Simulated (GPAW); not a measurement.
# Work function of O/Cu(111) at several levels

How far do functional and basis move the work function of O/Cu(111)?

Method: GPAW, PAW setups; slab in vacuum, relaxation, in the first sound run; inputs show where later runs differ, in GPAW 26.7.0.

## Step 1: Starting point

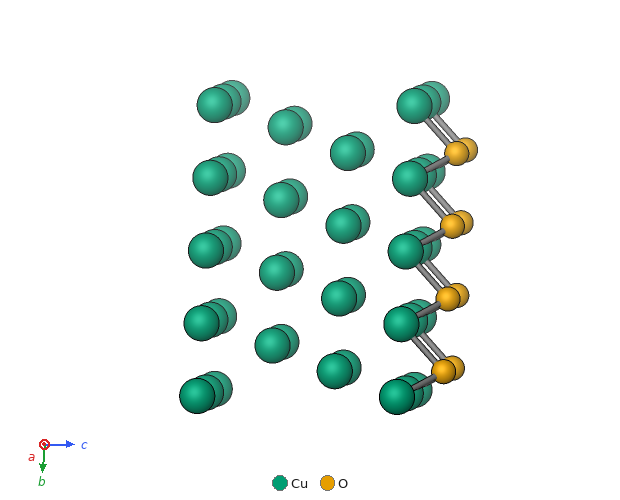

The cell as given, from the side, with the c axis across the page (copper teal, oxygen orange). 2×4×1 cells are drawn. Bonds to atoms that aren't drawn are left out. Some periodic images of atoms are drawn too.

The cell holds 5 atoms: 4 Cu and 1 O. Its edges and angles: a = 2.553 Å, b = 2.553 Å, c = 23.575 Å, α = 90.0°, β = 90.0°, γ = 60.0°. Vacuum lies along c.

## Step 2: Relaxation

Forces are removed first; all later runs use this geometry. The lowest 2 atoms are held at bulk positions and keep their forces.

Input file run.py:

```python
import json
import numpy as np
from ase import Atoms
from ase.constraints import FixAtoms
from ase.optimize import BFGS
from gpaw import GPAW, PW

slab = Atoms(
    ['Cu', 'Cu', 'Cu', 'Cu', 'O'],
    positions=[
        [0.00000, 0.00000, 8.00000],
        [1.27633, 0.73689, 10.08423],
        [2.55266, 1.47378, 12.16847],
        [0.00000, 0.00000, 14.25270],
        [2.55266, 1.47378, 15.57497]],
    cell=[[2.55266, 0.0, 0.0], [1.27633, 2.21066, 0.0], [0.0, 0.0, 23.57497]],
    pbc=[True, True, False])

slab.calc = GPAW(mode=PW(500), xc='PBE', kpts={'size': (14, 14, 1), 'gamma': True},
                 occupations={'name': 'fermi-dirac', 'width': 0.1}, nbands='160%',
                 convergence={'density': 1e-05}, maxiter=200,
                 poissonsolver={'dipolelayer': 'xy'},
                 symmetry={'tolerance': 1e-3, 'extra_ids': [1, 1, 0, 0, 0]}, txt='slab.txt')
result = {}
slab.set_constraint(FixAtoms([0, 1]))
path = []
opt = BFGS(slab, maxstep=0.2)
opt.attach(lambda: path.append((slab.get_potential_energy(), slab.positions.tolist(), slab.get_forces().tolist())))
result['relaxed'] = bool(opt.run(fmax=0.03, steps=40))
result['path'] = path
energy = slab.get_potential_energy()
fermi = slab.calc.get_fermi_level()
v = slab.calc.get_electrostatic_potential().mean((0, 1)) - fermi
n = slab.calc.get_pseudo_density().mean((0, 1))
L = slab.cell[2, 2]
z = np.arange(len(v)) * L / len(v)
low, high = slab.positions[:, 2].min(), slab.positions[:, 2].max()
below, above = np.interp([low - 5.8, high + 5.8], z, v)
slopes = [np.interp(x, z, np.gradient(v, z)) for x in (low - 5.8, high + 5.8)]
eps = np.array([[slab.calc.get_eigenvalues(k, s) for k in range(len(slab.calc.get_ibz_k_points()))]
                for s in range(slab.calc.get_number_of_spins())]) - fermi
top, bottom = eps[eps < 0].max(), eps[eps > 0].min()
dipole = slab.get_dipole_moment()[2]
print(f'energy {energy:.4f} eV, Fermi level {fermi:.4f} eV, dipole {dipole:.5f} e A')
print(f'potential 5.8 A off the faces, from the Fermi level: lower {below:.4f} eV, upper {above:.4f} eV')
print(f'slope of the potential there: lower {slopes[0]:.5f}, upper {slopes[1]:.5f} eV/A')
print(f'nearest levels on the mesh: {top:.4f} and {bottom:.4f} eV')
print('magnetic moment', round(slab.get_magnetic_moment(), 3))
result.update(energy=energy, fermi=fermi, dipole=dipole, below=below, above=above, slopes=slopes, edges=[top, bottom],
              z=z.tolist(), v=v.tolist(), n=n.tolist(), positions=slab.positions.tolist(),
              forces=slab.get_forces(apply_constraint=False).tolist(), moments=slab.get_magnetic_moments().tolist())
json.dump(result, open('result.json', 'w'))
```

On the command line:

```
OMP_NUM_THREADS=1 OPENBLAS_NUM_THREADS=1 python run.py
```

Output:

```text
Step          Energy          fmax
BFGS:    0      -18.101763        0.967999
BFGS:    1      -18.119314        0.743798
BFGS:    2      -18.143067        0.052330
BFGS:    3      -18.143206        0.031717
BFGS:    4      -18.143226        0.028447
energy -18.0722 eV, Fermi level -0.8023 eV, dipole -0.10773 e A
potential 5.8 A off the faces, from the Fermi level: lower 4.8233 eV, upper 8.2953 eV
slope of the potential there: lower -0.00049, upper 0.00001 eV/A
nearest levels on the mesh: -0.0002 and 0.0106 eV
magnetic moment 0.0
```

Elapsed: 8.6 min, on 1 thread of Arm Neoverse V1, shared host; peak memory 0.23 GiB.

This run has no spin polarisation, although Cu can carry a moment.

Step by step:

```csv
step,energy less that of the first step (eV),largest force (eV/Å)
1,0.0000,0.9680
2,-0.0170,0.7438
3,-0.0393,0.0523
4,-0.0395,0.0317
5,-0.0395,0.0284
```

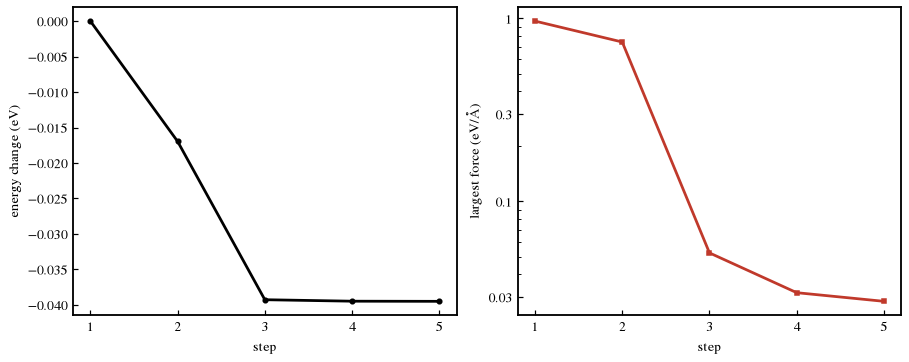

Energy and largest force along the relaxation.

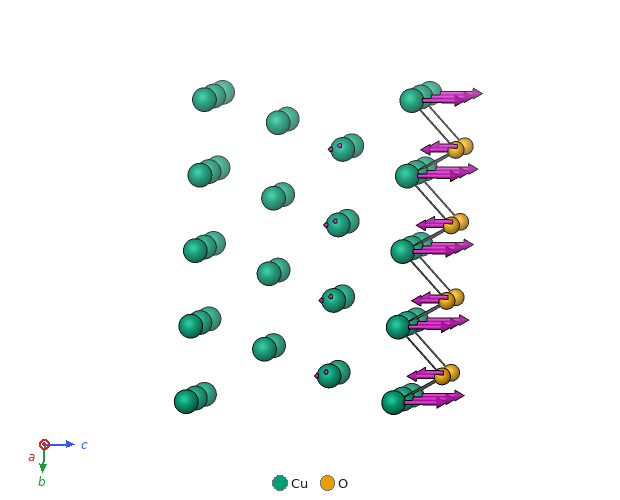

Displacements in the relaxation, exaggerated; the longest in the cell stands for 0.06 Å. Bonds to atoms that aren't drawn are left out. 2×4×1 cells are drawn. Some periodic images of atoms are drawn too.

The atoms that moved most (Å):

```csv
atom,dx,dy,dz,length
Cu4,0.000,0.000,0.056,0.056
O5,0.000,0.000,-0.037,0.037
Cu3,0.000,0.000,-0.007,0.007
```

The relaxed structure:

```xyz
5
Lattice="2.5527 0.0000 0.0000 1.2763 2.2107 0.0000 0.0000 0.0000 23.5750" Properties=species:S:1:pos:R:3
Cu    0.0000    0.0000    8.0000
Cu    1.2763    0.7369   10.0842
Cu    2.5527    1.4738   12.1618
Cu    0.0000    0.0000   14.3088
O     2.5527    1.4738   15.5378
```

This step gave:

| Item | Value |
| --- | --- |
| dipole along the normal | -0.1077 e·Å |
| levels nearest the Fermi level on the mesh | -1.71e-4, 0.01057 eV from the Fermi level |
| upper work function | 8.295 eV |
| lower work function | 4.823 eV |

The electrostatic potential energy of an electron (without an applied field's), less the Fermi level, planar mean oscillates, so the rows of the table below give means over windows of 2.07 Å about each position, cut where the curve ends. Its maxima inside the range that stand out by 2 % of the span (Å: eV): 9.1: -7.0e-4, 11.1: -0.0304, 13.2: 0.209, 15.1: -5.09, 22.4: 8.30. Its minima: 8.0: -18.9, 10.1: -19.1, 12.2: -19.1, 14.3: -19.6, 15.6: -13.2.

The electrostatic potential energy of an electron (without an applied field's), less the Fermi level, planar mean by z; means over each step:

```csv
z (Å),"electrostatic potential energy of an electron (without an applied field's), less the Fermi level, planar mean (eV)"
1.03,4.98
3.10,4.82
5.17,4.74
7.24,-4.84
9.31,-8.02
11.38,-8.09
13.45,-7.76
15.52,-4.56
17.59,8.20
19.66,8.29
21.73,8.30
```

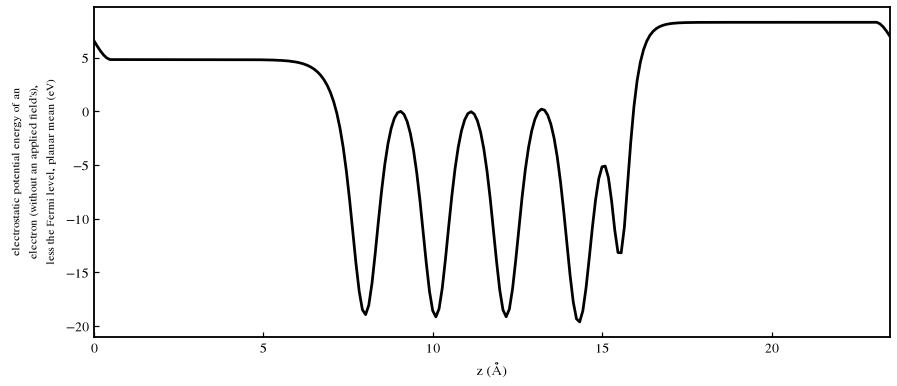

Electrostatic potential energy of an electron (without an applied field's), less the Fermi level, planar mean, plotted against z.

The pseudo valence density, planar mean oscillates, so the rows of the table below give means over windows of 2.07 Å about each position, cut where the curve ends. Its maxima inside the range that stand out by 2 % of the span (Å: e/Å³): 7.9: 2.32, 10.0: 2.30, 12.1: 2.29, 14.3: 2.42, 15.5: 1.20. Its minima: 9.1: 0.240, 11.1: 0.245, 13.2: 0.227, 14.9: 0.679.

Table of pseudo valence density, planar mean by z; means over each step:

```csv
z (Å),"pseudo valence density, planar mean (e/Å³)"
3.10,1.6e-5
5.17,0.00298
7.24,0.735
9.31,0.931
11.38,0.936
13.45,0.878
15.52,0.791
17.59,0.00761
19.66,4.8e-6
```

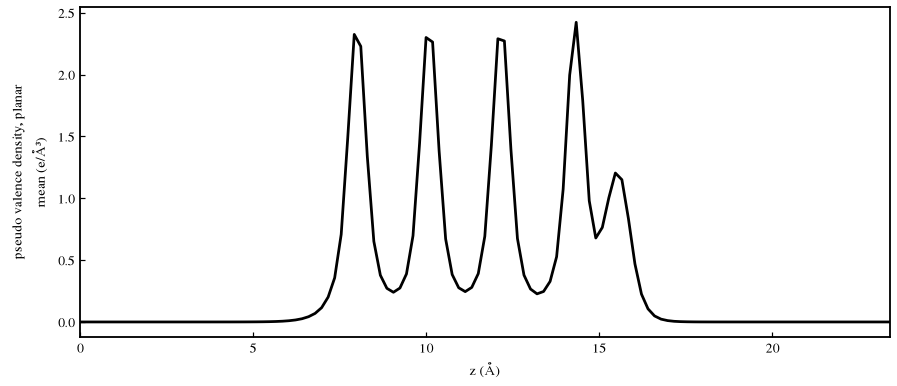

Pseudo valence density, planar mean against z.

The relaxation lowered the energy of the cell by 0.0395 eV (energies extrapolated to zero smearing; the optimiser's log prints free energies). The largest force left on a free atom is 0.028 eV/Å.

## Step 3: Plane waves, PBE

With the geometry fixed, the planar mean of the potential gives the vacuum level on each side.

This step: GPAW, PAW setups; slab in vacuum (GPAW 26.7.0).

Edit run.py of step 2 so:

```diff
@@ -3,4 +3,2 @@
 from ase import Atoms
-from ase.constraints import FixAtoms
-from ase.optimize import BFGS
 from gpaw import GPAW, PW
@@ -12,5 +10,5 @@
         [1.27633, 0.73689, 10.08423],
-        [2.55266, 1.47378, 12.16847],
-        [0.00000, 0.00000, 14.25270],
-        [2.55266, 1.47378, 15.57497]],
+        [2.55266, 1.47378, 12.16180],
+        [0.00000, -0.00000, 14.30877],
+        [2.55266, 1.47378, 15.53785]],
     cell=[[2.55266, 0.0, 0.0], [1.27633, 2.21066, 0.0], [0.0, 0.0, 23.57497]],
@@ -22,10 +20,4 @@
                  poissonsolver={'dipolelayer': 'xy'},
-                 symmetry={'tolerance': 1e-3, 'extra_ids': [1, 1, 0, 0, 0]}, txt='slab.txt')
+                 symmetry={'tolerance': 1e-3}, txt='slab.txt')
 result = {}
-slab.set_constraint(FixAtoms([0, 1]))
-path = []
-opt = BFGS(slab, maxstep=0.2)
-opt.attach(lambda: path.append((slab.get_potential_energy(), slab.positions.tolist(), slab.get_forces().tolist())))
-result['relaxed'] = bool(opt.run(fmax=0.03, steps=40))
-result['path'] = path
 energy = slab.get_potential_energy()
```

Output:

```text
energy -18.0722 eV, Fermi level -0.8022 eV, dipole -0.10803 e A
potential 5.8 A off the faces, from the Fermi level: lower 4.8229 eV, upper 8.2948 eV
slope of the potential there: lower -0.00040, upper -0.00007 eV/A
nearest levels on the mesh: -0.0001 and 0.0106 eV
magnetic moment 0.0
```

Run time: 2.6 min. Hardware: 1 thread; peak memory 0.23 GiB.

Numbers from this step:

| Quantity | Value |
| --- | --- |
| dipole along the normal | -0.1080 e·Å |
| levels nearest the Fermi level on the mesh | -9.97e-5, 0.01060 eV from the Fermi level |

The electrostatic potential energy of an electron (without an applied field's), less the Fermi level, planar mean oscillates, so the rows of the table below give means over windows of 2.07 Å about each position, cut where the curve ends. Its maxima inside the range that stand out by 2 % of the span (Å: eV): 9.1: -4.6e-4, 11.1: -0.0303, 13.2: 0.209, 15.1: -5.09, 22.4: 8.30. Its minima: 8.0: -18.9, 10.1: -19.1, 12.2: -19.1, 14.3: -19.6, 15.6: -13.2.

Electrostatic potential energy of an electron (without an applied field's), less the Fermi level, planar mean against z; means over each step:

```csv
z (Å),"electrostatic potential energy of an electron (without an applied field's), less the Fermi level, planar mean (eV)"
1.03,4.98
3.10,4.82
5.17,4.74
7.24,-4.84
9.31,-8.02
11.38,-8.09
13.45,-7.76
15.52,-4.56
17.59,8.20
19.66,8.29
21.73,8.29
```

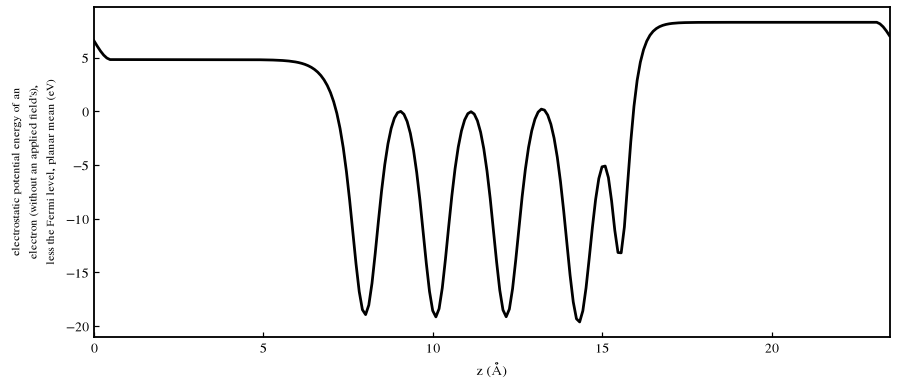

Electrostatic potential energy of an electron (without an applied field's), less the Fermi level, planar mean against z.

The pseudo valence density, planar mean oscillates, so the rows of the table below give means over windows of 2.07 Å about each position, cut where the curve ends. Its maxima inside the range that stand out by 2 % of the span (Å: e/Å³): 7.9: 2.32, 10.0: 2.30, 12.1: 2.29, 14.3: 2.42, 15.5: 1.20. Its minima: 9.1: 0.240, 11.1: 0.245, 13.2: 0.227, 14.9: 0.679.

Pseudo valence density, planar mean against z; means over each step:

```csv
z (Å),"pseudo valence density, planar mean (e/Å³)"
3.10,1.6e-5
5.17,0.00298
7.24,0.735
9.31,0.931
11.38,0.936
13.45,0.878
15.52,0.791
17.59,0.00761
19.66,4.8e-6
```

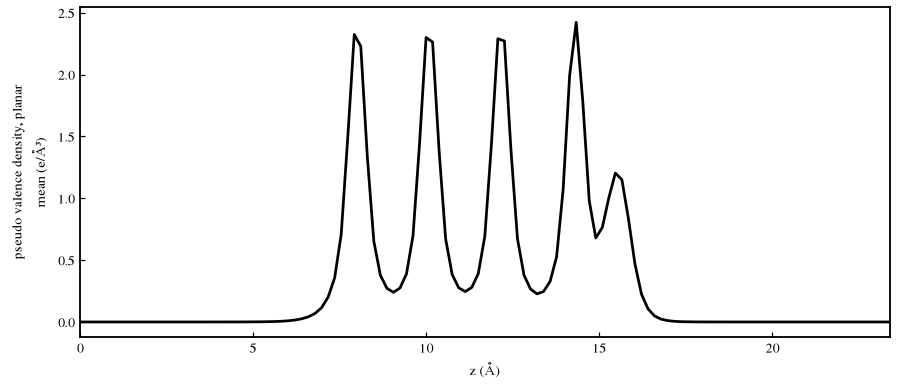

Pseudo valence density, planar mean against z.

Force by atom:

```csv
atom,x (eV/Å),y (eV/Å),z (eV/Å),size
Cu1,0.0000,0.0000,-0.0778,0.0778
Cu2,0.0000,0.0000,-0.0376,0.0376
Cu3,0.0000,0.0000,0.0286,0.0286
Cu4,0.0000,0.0000,0.0161,0.0161
O5,0.0000,0.0000,0.0097,0.0097
```

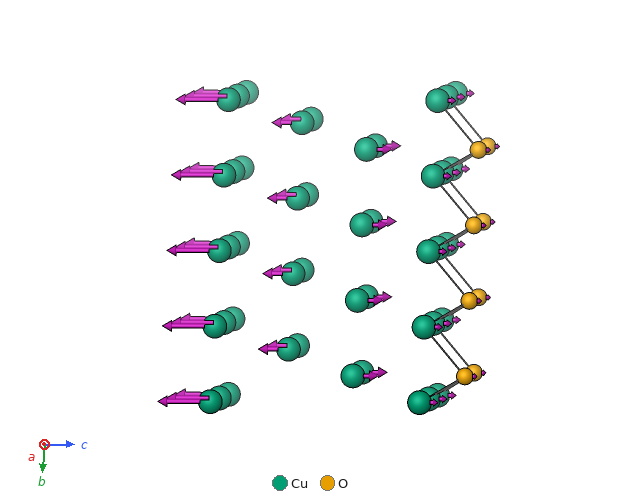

Force as arrows, the longest 0.0778 eV/Å. Bonds to atoms that aren't drawn are left out. 2×4×1 cells are drawn. Some periodic images of atoms are drawn too.

The potential is flat to 4.0e-4 eV/Å where it is read, so the vacuum is wide enough.

## Step 4: OptPBE vdW: xc = "optPBE-vdW"

The same geometry under optPBE-vdW, to see how far the functional moves the levels against the vacuum (the van der Waals functionals take revPBE setups).

Edit run.py of step 3 so:

```diff
@@ -16,3 +16,3 @@
 
-slab.calc = GPAW(mode=PW(500), xc='PBE', kpts={'size': (14, 14, 1), 'gamma': True},
+slab.calc = GPAW(mode=PW(500), xc='optPBE-vdW', kpts={'size': (14, 14, 1), 'gamma': True},
                  occupations={'name': 'fermi-dirac', 'width': 0.1}, nbands='160%',
```

Output:

```text
energy -62.9133 eV, Fermi level -0.9439 eV, dipole -0.11407 e A
potential 5.8 A off the faces, from the Fermi level: lower 4.9624 eV, upper 8.6280 eV
slope of the potential there: lower -0.00045, upper -0.00006 eV/A
nearest levels on the mesh: -0.0084 and 0.0094 eV
magnetic moment 0.0
```

The job ended after 2.6 min (1 thread; peak memory 0.36 GiB).

Numbers from this step:

```
dipole along the normal                    : -0.1141 e·Å
levels nearest the Fermi level on the mesh : -0.008358, 0.009415 eV from the Fermi level
upper work function                        : 8.628 eV
lower work function                        : 4.962 eV
```

The electrostatic potential energy of an electron (without an applied field's), less the Fermi level, planar mean oscillates, so the rows of the table below give means over windows of 2.07 Å about each position, cut where the curve ends. Its maxima inside the range that stand out by 2 % of the span (Å: eV): 9.1: -0.149, 11.1: -0.174, 13.2: 0.0897, 15.1: -4.99, 22.4: 8.63. Its minima: 8.0: -18.8, 10.1: -19.1, 12.2: -19.1, 14.3: -19.5, 15.6: -13.0.

The electrostatic potential energy of an electron (without an applied field's), less the Fermi level, planar mean by z; means over each step:

```csv
z (Å),"electrostatic potential energy of an electron (without an applied field's), less the Fermi level, planar mean (eV)"
1.03,5.13
3.10,4.96
5.17,4.86
7.24,-4.81
9.31,-8.06
11.38,-8.13
13.45,-7.78
15.52,-4.39
17.59,8.53
19.66,8.63
21.73,8.63
```

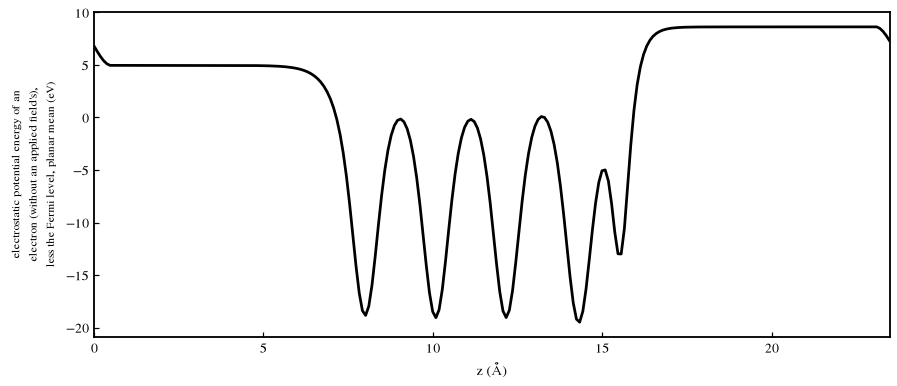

Electrostatic potential energy of an electron (without an applied field's), less the Fermi level, planar mean against z.

The pseudo valence density, planar mean oscillates, so the rows of the table below give means over windows of 2.07 Å about each position, cut where the curve ends. Its maxima inside the range that stand out by 2 % of the span (Å: e/Å³): 7.9: 2.33, 10.0: 2.31, 12.1: 2.30, 14.3: 2.43, 15.5: 1.21. Its minima: 9.1: 0.235, 11.1: 0.241, 13.2: 0.223, 14.9: 0.675.

The pseudo valence density, planar mean by z; means over each step:

```csv
z (Å),"pseudo valence density, planar mean (e/Å³)"
3.10,2.4e-5
5.17,0.00321
7.24,0.735
9.31,0.931
11.38,0.935
13.45,0.878
15.52,0.790
17.59,0.00785
19.66,5.9e-6
```

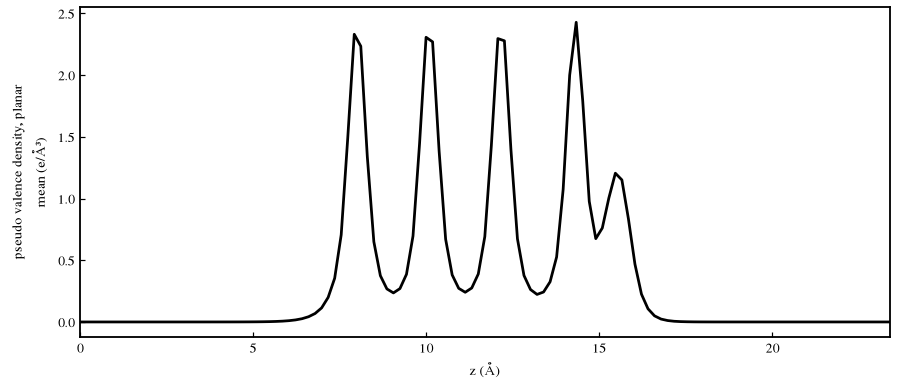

Pseudo valence density, planar mean, plotted against z.

Force by atom:

```csv
atom,x (eV/Å),y (eV/Å),z (eV/Å),size
Cu1,0.000,0.000,-0.334,0.334
Cu2,0.000,0.000,-0.031,0.031
Cu3,0.000,0.000,0.073,0.073
Cu4,0.000,0.000,-0.180,0.180
O5,0.000,0.000,0.387,0.387
```

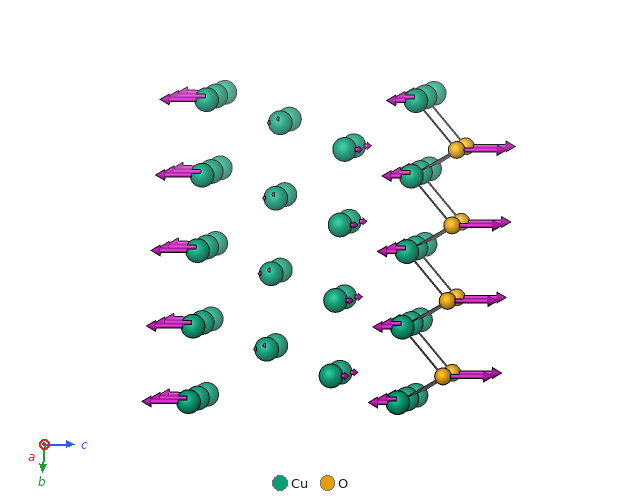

Force as arrows, the longest 0.387 eV/Å. Bonds to atoms that aren't drawn are left out. 2×4×1 cells are drawn. Some periodic images of atoms are drawn too.

The upper face's work function is 8.628 eV, against 8.295 eV in the first plane-wave PBE run at this geometry.

(Continued in part 2 of 2.)

[Logs are printed without paths, hosts, clocks, repeated set-up lines and the standing remarks that a program may print on its own settings, such as how far it seeks lower states.]

[Hosts, paths, dates, database ids (printed as entryN), source tags and the programs' standing remarks are cut or masked in the printed files.]
